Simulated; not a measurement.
# Th₂N₃: density-of-states calculation (part 1 of 2)

System: Th₂N₃ (P-3m1, 5 atoms in the cell).
Method: DFT PBEsol+U by linear response, scalar-relativistic, plane waves, PAW, no spin polarisation.

It belongs to a series of runs on one base structure; here: U by self-consistent. Figures and captions count atoms from 1; the log counts them from 0 in places.

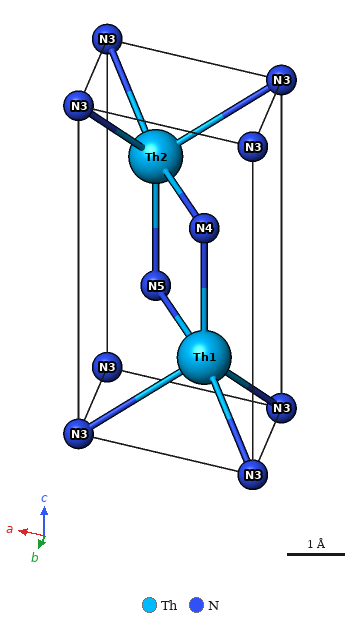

*The structure (ball-and-stick view of the cell of the calculation, seen at an oblique angle; atoms are numbered from 1 in the order of the input).*

## Key numbers

```json
{"quantity": "outcome", "value": "converged"}
{"quantity": "space group (tolerance 0.01 Å)", "value": "P-3m1 (164)"}
{"quantity": "electrons treated", "value": "39"}
{"quantity": "free energy", "value": "−27253.3651 eV"}
{"quantity": "Fermi energy", "value": "13.169 eV"}
{"quantity": "gap on the k-point mesh", "value": "none (metallic)"}
{"quantity": "pressure", "value": "−1.11 GPa"}
{"quantity": "largest force (length of the vector)", "value": "0.120 eV/Å"}
{"quantity": "hardware", "value": "8 threads of Arm Neoverse V1, 24 GiB of memory available, shared host"}
{"quantity": "wall time", "value": "82 s (CPU time 10 min)"}
{"quantity": "peak memory", "value": "0.84 GiB"}
```

## Notes

The program warns: the SCF threshold is looser than advised for the printed stress. Spin–orbit coupling is left out, which matters for Th. The cell holds an odd number of electrons but the run has no spin polarisation, so it comes out as a metal.

## The input
```yaml
crystal:
  lattice:
    - [3.9037188401, -1.0e-10, 0.0]
    - [-1.9518594199, 3.3807196848, 0.0]
    - [0.0, 0.0, 6.1270119791]
  atoms:
    - { symbol: Th, position: [0.3333333333, 0.6666666667, 0.248574589] }
    - { symbol: Th, position: [0.6666666667, 0.3333333333, 0.751425411] }
    - { symbol: "N", position: [0.0, 0.0, 0.0] }
    - { symbol: "N", position: [0.3333333333, 0.6666666667, 0.6418970285] }
    - { symbol: "N", position: [0.6666666667, 0.3333333333, 0.3581029715] }
basis:
  ecutwfc: 420
  ecutrho_ratio: 4
kpoints:
  mp_grid: { grid: [8, 8, 4] }
hamiltonian:
  xc: pbesol
  hubbard:
    sites: [{ species: Th, l: f, u_eff: self-consistent }]
    lr: { qmesh: [2, 2, 2], max_cycles: 8 }
scf:
  occupations: { method: gaussian, width: 0.05 }
output:
  forces: true
  stress: true
  eigenvalues: true
  populations: true
  hubbard: { sites: [{ species: Th, l: f }] }
  dos: { projected: true, de: 0.02 }
  write_density: true
  write_potential: true
  elf: true
  volumetric_format: npy
```

Run as:
```bash
dft run input.yaml --threads 8 --pin off --max-ram 12288MiB --backend cpu --events-out ev --progress --plain --runs-dir out
```

## Log
```
Warning: output.stress: scf.convergence.dr2_threshold = 1e-7 eV (the SCF's general default) is looser than the 5e-10 eV advised for a printed stress (1e-10 eV for each atom of the cell: 5). What an SCF threshold leaves in a stress goes as its square root, and in the free energy as the threshold itself, and one threshold admits the most on a small cell: of the crystals measured, under no hybrid functional and no lock of the moments, on runs that ended without the residual-converged pass, on stresses that held no estimate of that error, the worst erred by over 100 MPa in a component at 1e-7 eV an atom and by under 5 at 1e-10. Set scf.convergence.dr2_threshold to 5e-10 eV or tighter. The threshold is an SCF's pass mark: one that does not reach it within its budget of iterations ends unconverged, or closes short of it on a stop that the run arms, and scf.convergence.dr2_threshold's page says what that costs each kind of run
Th: projections on atomic orbitals take those of the free atom [Xe 4f14 5d10] 5f0 6s2 6p6 6d2 7s2, of charge +0.00 (hamiltonian.pseudopotentials.projection_atoms); the dataset's partial waves leave at most 9.8e-5 of an orbital's norm unspanned inside its sphere
N: projections on atomic orbitals take those of the free atom [He] 2s2 2p3, of charge +0.00 (hamiltonian.pseudopotentials.projection_atoms); the dataset's partial waves leave at most 9.3e-9 of an orbital's norm unspanned inside its sphere
Engine: dft, aarch64-unknown-linux-gnu
Pseudopotentials: kind: paw
Pseudopotential: Th, paw, valence charge 12, recommended cutoff 420 eV (normal), Th.paw
Pseudopotential: N, paw, valence charge 5, recommended cutoff 420 eV (normal), N.paw
Functional definition: PBEsol
  exchange = pbesol_x
  correlation = pbesol_c
davidson cushion auto → on  (block headroom 5 < Hubbard manifold empty extent 14; pin scf.eigensolver.cushion to override)
LR-U cycle 1: input U_eff = [0.000, 0.000] eV
Crystal: 5 atoms, lattice volume = 80.861 Å³
Basis set: ecut = 420 eV, 1593 PW (Γ), exchange–correlation on 54×54×90 points (8 copies of the dense FFT grid, shifted against one another)
Bands: 25, of which v1, the nominal top of the filled ones, is band 20 counted from 1 (19 counted from 0)
Symmetry: 12 space group operations
Space group: P-3m1 (ITA 164), of the structure as read, at distance tolerance 4.3e-5 Å
k-points: 35 of 256
Non-local potential: Th, projectors of the file, l = 0: 3, l = 1: 2, l = 2: 2, l = 3: 3
Non-local potential: N, projectors of the file, l = 0: 2, l = 1: 2, l = 2: 1
PAW form: soft (Blöchl's): semilocal exchange-correlation on the pseudo side does not see the compensation charge
PAW frozen core: Th, regenerated for the run's functional, and the local potential with it (the file was generated under x = pbe(κ = 0.804, μ = 0.2195149727645171), c = pbe(β = 0.06672455060314922))
PAW frozen core: N, regenerated for the run's functional, and the local potential with it (the file was generated under x = pbe(κ = 0.804, μ = 0.2195149727645171), c = pbe(β = 0.06672455060314922))
PAW one-centre angular grid: Th, 590 points (default); XC on 64 Gauss nodes
PAW one-centre angular grid: N, 110 points (default); XC on 64 Gauss nodes
Initial density: superposition of atomic densities (chi_scale 0.1, normalization cell, long waves of neutral atoms under a Hubbard term (reshape's long-wave potential 0.02 eV rms, cloud 2.77 Å wide))
Initial wavefunctions: pseudopotential atomic-orbital guess
Functional: x = pbesol(κ = 0.804, μ = 0.12345679012345678), c = pbesol(β = 0.046)
iter 1 solved again at ethr=1.12e-2 eV; its pass at ethr=1.00e-1 eV (dr2=4.38e0 eV) is discarded
SCF iter   1: F=—  HF=-27255.532767 eV  |F-HF|=—  |Δ(HF+E_count)|=         —  Δρ=5.86e-2  dr2=4.37e0  ethr=1.12e-2  ⟨swp⟩=2.8  Hψ=4956  notcnv=0
preconditioner: auto → Kerker (q_TF=auto, 2.416 Å⁻¹)  [metal: Δε(μ)=0.013 eV  Ē_g=11.810 eV  σ=0.050 eV  W_gap=0.15  n_scr=22 (ndim 8)  ℏωp=24.4 eV  f_vac=0.000  D(μ)=6.61/eV (n_scr^D=84)]
SCF iter   2: F=—  HF=-27254.981955 eV  |F-HF|=—  |Δ(HF+E_count)|=   5.51e-1  Δρ=3.17e-2  dr2=8.13e-1  ethr=1.12e-2  ⟨swp⟩=3.0  Hψ=2108  notcnv=0
SCF iter   3: F=—  HF=-27254.906946 eV  |F-HF|=—  |Δ(HF+E_count)|=   7.50e-2  Δρ=1.80e-2  dr2=2.91e-1  ethr=2.08e-3  ⟨swp⟩=3.2  Hψ=2077  notcnv=0
SCF iter   4: F=—  HF=-27254.863141 eV  |F-HF|=—  |Δ(HF+E_count)|=   4.38e-2  Δρ=5.08e-3  dr2=3.89e-2  ethr=7.45e-4  ⟨swp⟩=4.7  Hψ=2159  notcnv=0  defer=6
SCF iter   5: F=—  HF=-27254.863356 eV  |F-HF|=—  |Δ(HF+E_count)|=   2.14e-4  Δρ=2.48e-3  dr2=7.21e-3  ethr=9.98e-5  ⟨swp⟩=6.1  Hψ=2997  notcnv=0  defer=6
SCF iter   6: F=—  HF=-27254.864133 eV  |F-HF|=—  |Δ(HF+E_count)|=   7.77e-4  Δρ=7.79e-4  dr2=7.71e-4  ethr=1.85e-5  ⟨swp⟩=3.8  Hψ=2191  notcnv=0  defer=1
SCF iter   7: F=—  HF=-27254.864242 eV  |F-HF|=—  |Δ(HF+E_count)|=   1.09e-4  Δρ=3.48e-4  dr2=2.28e-4  ethr=1.98e-6  ⟨swp⟩=4.2  Hψ=2331  notcnv=0
SCF iter   8: F=—  HF=-27254.864226 eV  |F-HF|=—  |Δ(HF+E_count)|=   1.64e-5  Δρ=1.67e-4  dr2=2.86e-5  ethr=5.84e-7  ⟨swp⟩=4.1  Hψ=2094  notcnv=0
SCF iter   9: F=—  HF=-27254.864225 eV  |F-HF|=—  |Δ(HF+E_count)|=   1.04e-6  Δρ=8.29e-5  dr2=8.78e-6  ethr=7.34e-8  ⟨swp⟩=4.0  Hψ=2492  notcnv=0
iter 10 solved again at ethr=9.75e-10 eV; its pass at ethr=2.25e-8 eV (dr2=3.80e-7 eV) is discarded
SCF iter  10: F=—  HF=-27254.864224 eV  |F-HF|=—  |Δ(HF+E_count)|=   7.61e-7  Δρ=1.97e-5  dr2=3.17e-7  ethr=9.75e-10  ⟨swp⟩=4.6  Hψ=4749  notcnv=0
eigensolver tolerance schedule: the retry pair's looser diagonalisation over-reported the residual by 0.20 of it (diagonalisation noise at 0.21 of the residual, at the tolerance the schedule requests for it); recorded, not acted on — ethr = c·dr2/N_el stays at c = 1.0e-1
SCF iter  11: F=—  HF=-27254.864224 eV  |F-HF|=—  |Δ(HF+E_count)|=   4.09e-8  Δρ=5.12e-6  dr2=2.91e-8  ethr=8.13e-10  ⟨swp⟩=4.2  Hψ=2139  notcnv=0
SCF iter  12: F=—  HF=-27254.864224 eV  |F-HF|=—  |Δ(HF+E_count)|=   4.70e-9  Δρ=2.07e-6  dr2=6.15e-9  ethr=7.46e-11  ⟨swp⟩=3.6  Hψ=2125  notcnv=0
SCF iter  13: F=—  HF=-27254.864224 eV  |F-HF|=—  |Δ(HF+E_count)|=  6.80e-10  Δρ=6.26e-7  dr2=3.79e-10  ethr=1.58e-11  ⟨swp⟩=4.7  Hψ=2512  notcnv=0
SCF iter  14: F=—  HF=-27254.864224 eV  |F-HF|=—  |Δ(HF+E_count)|=  7.28e-12  Δρ=1.28e-7  dr2=1.34e-11  ethr=1.00e-12  ⟨swp⟩=4.0  Hψ=2479  notcnv=0
SCF iter  15: F=-27254.864224 eV  HF=-27254.864224 eV  |F-HF|=3.64e-12  |Δ(HF+E_count)|=  3.64e-12  Δρ=1.92e-8  dr2=4.34e-13  ethr=1.00e-12  ⟨swp⟩=2.0  Hψ=1740  notcnv=0
SCF 1 converged in 15 iterations: F = -27254.864224 eV  dr2 = 4.34e-13
  greatest PAW one-centre occupation: 0.980 electrons in one spin orbital (limit 2), on the Th atom at site 1 (counted from 0), in its partial waves of l = 0
NSCF: frozen V_eff on 35 k-points
NSCF: frozen V_eff on 156 k-points
DFPT response loops at q = (0, -0.5, 0) (fractional): preconditioner auto → Kerker (q_TF=auto, 2.416 Å⁻¹) (partly filled bands, converged f_vac=0.000); β = 1.00, the filter's whole step (`scf.mixing.beta` (0.50) is not read by the response loops under this deck's `scf.mixing.preconditioner`; to damp them name `kerker` or `kerker_dos`, under which they read `scf.mixing.beta`, and type it under 1.00, their step now; both keys bind the ground state too); Broyden in place of MSR1
NSCF: frozen V_eff on 156 k-points
DFPT response loops at q = (0, -0.5, -0.5) (fractional): mixed as the last ones told, above
NSCF: frozen V_eff on 35 k-points
DFPT response loops at q = (0, 0, 0) (fractional): mixed as the last ones told, above
NSCF: frozen V_eff on 70 k-points
DFPT response loops at q = (0, 0, -0.5) (fractional): mixed as the last ones told, above
LR-U cycle 1: largest |computed − input| of the U and V asked for = 2.5642 eV
LR-U cycle 2: input U_eff = [2.564, 2.564] eV
Initial density: handed on by an earlier stage of this run
Initial wavefunctions: pseudopotential atomic-orbital guess (no wavefunctions were taken with the density)
iter 1 solved again at ethr=5.22e-4 eV; its pass at ethr=1.00e-1 eV (dr2=2.04e-1 eV) is discarded
SCF iter   1: F=—  HF=-27253.298874 eV  |F-HF|=—  |Δ(HF+E_count)|=         —  Δρ=1.15e-2  dr2=1.63e-1  ethr=5.22e-4  ⟨swp⟩=5.2  Hψ=6477  notcnv=0
preconditioner: auto → Resta (q_TF=auto, 2.416 Å⁻¹)  ε∞=5.0  [insulator: Δε(μ)=0.056 eV  Ē_g=12.168 eV  σ=0.050 eV  W_gap=0.55  n_scr=22 (ndim 8)  ℏωp=24.4 eV  f_vac=0.000  D(μ)=4.72/eV (n_scr^D=42)  ε∞_Penn≈5.0]
SCF iter   2: F=—  HF=-27253.262233 eV  |F-HF|=—  |Δ(HF+E_count)|=   3.66e-2  Δρ=4.80e-3  dr2=1.84e-2  ethr=4.18e-4  ⟨swp⟩=4.6  Hψ=2696  notcnv=0  defer=1
preconditioner: auto → Kerker (q_TF=auto, 2.416 Å⁻¹)  [metal: Δε(μ)=0.027 eV  Ē_g=12.089 eV  σ=0.050 eV  W_gap=0.30  n_scr=22 (ndim 8)  ℏωp=24.4 eV  f_vac=0.000  D(μ)=4.69/eV (n_scr^D=42)]
SCF iter   3: F=—  HF=-27253.258685 eV  |F-HF|=—  |Δ(HF+E_count)|=   3.55e-3  Δρ=2.08e-3  dr2=4.97e-3  ethr=4.73e-5  ⟨swp⟩=5.3  Hψ=2577  notcnv=0  defer=9
SCF iter   4: F=—  HF=-27253.257048 eV  |F-HF|=—  |Δ(HF+E_count)|=   1.64e-3  Δρ=1.08e-3  dr2=1.33e-3  ethr=1.27e-5  ⟨swp⟩=4.9  Hψ=2603  notcnv=0  defer=4
iter 5 solved again at ethr=1.76e-7 eV; its pass at ethr=3.41e-6 eV (dr2=6.85e-5 eV) is discarded
SCF iter   5: F=—  HF=-27253.256912 eV  |F-HF|=—  |Δ(HF+E_count)|=   1.37e-4  Δρ=3.17e-4  dr2=7.70e-5  ethr=1.76e-7  ⟨swp⟩=4.6  Hψ=5099  notcnv=0
SCF iter   6: F=—  HF=-27253.256932 eV  |F-HF|=—  |Δ(HF+E_count)|=   2.00e-5  Δρ=1.24e-4  dr2=1.81e-5  ethr=1.76e-7  ⟨swp⟩=3.0  Hψ=1959  notcnv=0
SCF iter   7: F=—  HF=-27253.256931 eV  |F-HF|=—  |Δ(HF+E_count)|=   7.46e-7  Δρ=3.64e-5  dr2=2.19e-6  ethr=4.65e-8  ⟨swp⟩=3.0  Hψ=1817  notcnv=0
SCF iter   8: F=—  HF=-27253.256932 eV  |F-HF|=—  |Δ(HF+E_count)|=   5.70e-7  Δρ=2.26e-5  dr2=5.25e-7  ethr=5.62e-9  ⟨swp⟩=4.6  Hψ=2610  notcnv=0
SCF iter   9: F=—  HF=-27253.256931 eV  |F-HF|=—  |Δ(HF+E_count)|=   6.67e-8  Δρ=6.63e-6  dr2=9.35e-8  ethr=1.35e-9  ⟨swp⟩=4.0  Hψ=2114  notcnv=0
SCF iter  10: F=—  HF=-27253.256931 eV  |F-HF|=—  |Δ(HF+E_count)|=  3.93e-10  Δρ=3.38e-6  dr2=2.16e-8  ethr=2.40e-10  ⟨swp⟩=3.4  Hψ=1895  notcnv=0
SCF iter  11: F=—  HF=-27253.256931 eV  |F-HF|=—  |Δ(HF+E_count)|=  4.04e-10  Δρ=2.18e-6  dr2=5.62e-9  ethr=5.54e-11  ⟨swp⟩=3.9  Hψ=2109  notcnv=0
SCF iter  12: F=—  HF=-27253.256931 eV  |F-HF|=—  |Δ(HF+E_count)|=   1.10e-9  Δρ=9.64e-7  dr2=1.12e-9  ethr=1.44e-11  ⟨swp⟩=3.7  Hψ=2116  notcnv=0
SCF iter  13: F=—  HF=-27253.256931 eV  |F-HF|=—  |Δ(HF+E_count)|=  4.00e-11  Δρ=2.01e-7  dr2=3.85e-11  ethr=2.88e-12  ⟨swp⟩=3.8  Hψ=2134  notcnv=0
SCF iter  14: F=-27253.256931 eV  HF=-27253.256931 eV  |F-HF|=7.28e-12  |Δ(HF+E_count)|=    0.00e0  Δρ=6.21e-8  dr2=4.23e-12  ethr=1.00e-12  ⟨swp⟩=2.7  Hψ=1772  notcnv=0
SCF 2 converged in 14 iterations: F = -27253.256931 eV  dr2 = 4.23e-12
NSCF: frozen V_eff on 35 k-points
NSCF: frozen V_eff on 156 k-points
DFPT response loops at q = (0, -0.5, 0) (fractional): mixed as the last ones told, above
NSCF: frozen V_eff on 156 k-points
DFPT response loops at q = (0, -0.5, -0.5) (fractional): mixed as the last ones told, above
NSCF: frozen V_eff on 35 k-points
DFPT response loops at q = (0, 0, 0) (fractional): mixed as the last ones told, above
NSCF: frozen V_eff on 70 k-points
DFPT response loops at q = (0, 0, -0.5) (fractional): mixed as the last ones told, above
LR-U cycle 2: largest |computed − input| of the U and V asked for = 0.2053 eV
LR-U cycle 3: input U_eff = [2.359, 2.359] eV
iter 1 solved again at ethr=4.93e-6 eV; its pass at ethr=1.00e-1 eV (dr2=1.92e-3 eV) is discarded
```
